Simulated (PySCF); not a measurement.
# One shape, several levels: CH8N2Si2 (SMILES C=N[SiH2]N[SiH3])

We compute a comparison of 3 runs (HF/STO-3G, HF/3-21G, TPSS/def2-SVP) of CH8N2Si2. Input form: a Python script.

Program for the calculation: PySCF 2.14.0.

1 further run of the same task is left out (it didn't finish).

### 1 The structure to begin with

CH8N2Si2 has 13 atoms, charge 0, and is taken as a singlet. As SMILES, `C=N[SiH2]N[SiH3]`. The shape is that of a PBE0-D4/def2-TZVP optimisation. This is one conformer, not always the lowest.

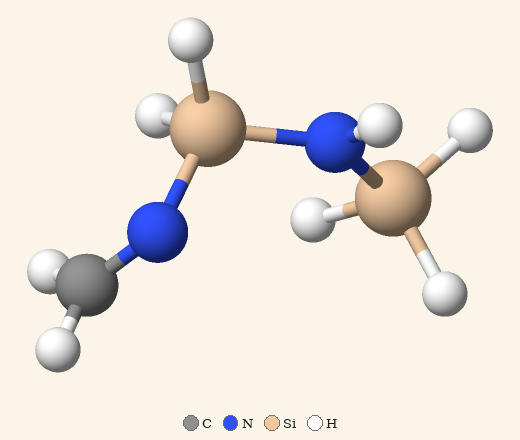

Viewed from a chosen angle; carbon grey, nitrogen blue, silicon light orange, hydrogen white.

### 2 Energy and gradient at HF/STO-3G (run 1)

calc.py reads:

```python
from pyscf import gto, scf

mol = gto.M(
    atom=[
    ('C', (-1.956100, -1.026200, 1.406800)),
    ('N', (-1.634700, 0.082800, 0.909300)),
    ('Si', (-0.899100, 0.250800, -0.664400)),
    ('N', (0.618100, 1.048200, -0.572600)),
    ('Si', (2.170800, 0.333200, -0.328900)),
    ('H', (-1.806200, -1.996200, 0.903600)),
    ('H', (-2.416200, -1.079500, 2.400900)),
    ('H', (-0.675400, -1.090000, -1.278600)),
    ('H', (-1.836900, 1.070900, -1.469600)),
    ('H', (0.576200, 2.056100, -0.510700)),
    ('H', (2.754200, 0.684000, 0.995100)),
    ('H', (1.985800, -1.137800, -0.405400)),
    ('H', (3.139900, 0.769000, -1.370700)),
],
    max_memory=1860,
    verbose=3,
    charge=0,
    basis='sto-3g',
)

myscf = scf.RHF(mol)
myscf.conv_tol = 1e-10
myscf.kernel()
if not myscf.converged:
    myscf = myscf.newton().run(myscf.mo_coeff, myscf.mo_occ)

e_final = myscf.e_tot
print('E = %.10f Eh' % e_final)
grad = myscf.nuc_grad_method().kernel()
myscf.analyze()
```

Started as:

```console
$ OMP_NUM_THREADS=1 python calc.py
```

The log of the run:

```text
converged SCF energy = -720.7576393317
[... 10 lines left out ...]
MO #1   energy= -68.0305162057111  occ= 2
[... 4 lines left out ...]
MO #6   energy= -6.00426188581205  occ= 2
[... 4 lines left out ...]
MO #11  energy= -4.00229191403334  occ= 2
[... 4 lines left out ...]
MO #16  energy= -0.774963124400522 occ= 2
[... 4 lines left out ...]
MO #21  energy= -0.502027837192125 occ= 2
[... 4 lines left out ...]
MO #26  energy= -0.359821161088339 occ= 2
[... 4 lines left out ...]
MO #31  energy= 0.507102249466012  occ= 0
[... 4 lines left out ...]
MO #36  energy= 0.579392707262759  occ= 0
[... 4 lines left out ...]
MO #41  energy= 1.0295310594631    occ= 0
[... 14 lines left out ...]
Dipole moment(X, Y, Z, Debye):  0.44990, -0.48409, -0.79854
```

Wall time 2.4 s (1 thread of Arm Neoverse V2, shared host); peak memory 0.12 GiB.

### 3 Energy and gradient at HF/3-21G (run 2)

mol.xyz reads:

```xyz
13

C     -1.956100    -1.026200     1.406800
N     -1.634700     0.082800     0.909300
Si    -0.899100     0.250800    -0.664400
N      0.618100     1.048200    -0.572600
Si     2.170800     0.333200    -0.328900
H     -1.806200    -1.996200     0.903600
H     -2.416200    -1.079500     2.400900
H     -0.675400    -1.090000    -1.278600
H     -1.836900     1.070900    -1.469600
H      0.576200     2.056100    -0.510700
H      2.754200     0.684000     0.995100
H      1.985800    -1.137800    -0.405400
H      3.139900     0.769000    -1.370700
```

job.py reads:

```python
from pyscf import gto, scf

molecule = gto.M(
    atom='mol.xyz',
    max_memory=1860,
    basis='3-21g',
    charge=0,
    verbose=4,
)

hf = scf.RHF(molecule)
hf.conv_tol = 1e-10
hf.kernel()
if not hf.converged:
    hf = hf.newton().run(hf.mo_coeff, hf.mo_occ)

energy = hf.e_tot
print(f'total energy: {energy:.8f} hartree')
grad = hf.nuc_grad_method().kernel()
dip = hf.dip_moment()
pop, q = hf.mulliken_pop()
```

Started as:

```console
$ OMP_NUM_THREADS=1 python job.py
```

The log of the run:

```text
PySCF version 2.14.0

[... 69 lines left out ...]
converged SCF energy = -725.41071321831
total energy: -725.41071322 hartree
[... 11 lines left out ...]
Dipole moment(X, Y, Z, Debye):  0.04944, -0.86333, -0.05394
[... 83 lines left out ...]
charge of   12H =     -0.22730
```

It took 2.5 s on 1 thread of Arm Neoverse V2, shared host; peak memory 0.14 GiB.

### 4 Energy and gradient at TPSS/def2-SVP (run 3)

job.py reads:

```python
from pyscf import gto, dft

mol = gto.M(
    atom='''
C   -1.956100  -1.026200   1.406800
N   -1.634700   0.082800   0.909300
Si  -0.899100   0.250800  -0.664400
N    0.618100   1.048200  -0.572600
Si   2.170800   0.333200  -0.328900
H   -1.806200  -1.996200   0.903600
H   -2.416200  -1.079500   2.400900
H   -0.675400  -1.090000  -1.278600
H   -1.836900   1.070900  -1.469600
H    0.576200   2.056100  -0.510700
H    2.754200   0.684000   0.995100
H    1.985800  -1.137800  -0.405400
H    3.139900   0.769000  -1.370700
''',
    max_memory=1860,
    verbose=3,
    basis='def2-svp',
    charge=0,
)

ks = dft.RKS(mol)
ks.xc = 'tpss'
ks.conv_tol = 1e-10
ks.grids.level = 5
ks.kernel()
if not ks.converged:
    ks = ks.newton().run(ks.mo_coeff, ks.mo_occ)

e_final = ks.e_tot
print('Final energy', e_final)
grad = ks.nuc_grad_method().kernel()
dip = ks.dip_moment()
pop, q = ks.mulliken_pop()
```

Started as:

```console
$ OMP_NUM_THREADS=1 python job.py
```

The log of the run:

```text
converged SCF energy = -731.219209643271
Final energy -731.2192096432706
[... 8 lines left out ...]
Dipole moment(X, Y, Z, Debye): -0.06459, -0.27131,  0.08834
[... 132 lines left out ...]
charge of   12H =     -0.09703
```

Run time: 1.9 min. Hardware: 1 thread of Arm Neoverse V2, shared host; peak memory 1.2 GiB.

### 5 Overview of the runs

```csv
run,level,integration grid,energy (Eh),dipole moment (D),HOMO energy (eV),LUMO energy (eV),wall time
1,HF/STO-3G,–,-720.757639,1.04,-7.52,8.32,2.4 s
2,HF/3-21G,–,-725.410713,0.87,-10.12,3.75,2.5 s
3,TPSS/def2-SVP,5,-731.219210,0.29,-5.62,-1.64,1.9 min
```

### 6 Results

| quantity | value |
| --- | --- |
| run 3: total energy | -731.21921 Eh |
| run 3: dipole moment | 0.29 D |
| run 3: HOMO energy | -5.62 eV |
| run 3: LUMO energy | -1.64 eV |
| run 3: HOMO–LUMO gap | 3.98 eV |
| run 3: largest force on an atom | 0.959 eV/Å |

The dipole moment (its size) runs from 0.29 D (TPSS/def2-SVP) to 1.04 D (HF/STO-3G). The two ends differ in method and basis. The HOMO–LUMO gap runs from 3.98 eV (TPSS/def2-SVP) to 15.84 eV (HF/STO-3G). In run 1 the basis is minimal, so the values are rough. All runs together took 1.9 min, the longest 1.9 min.
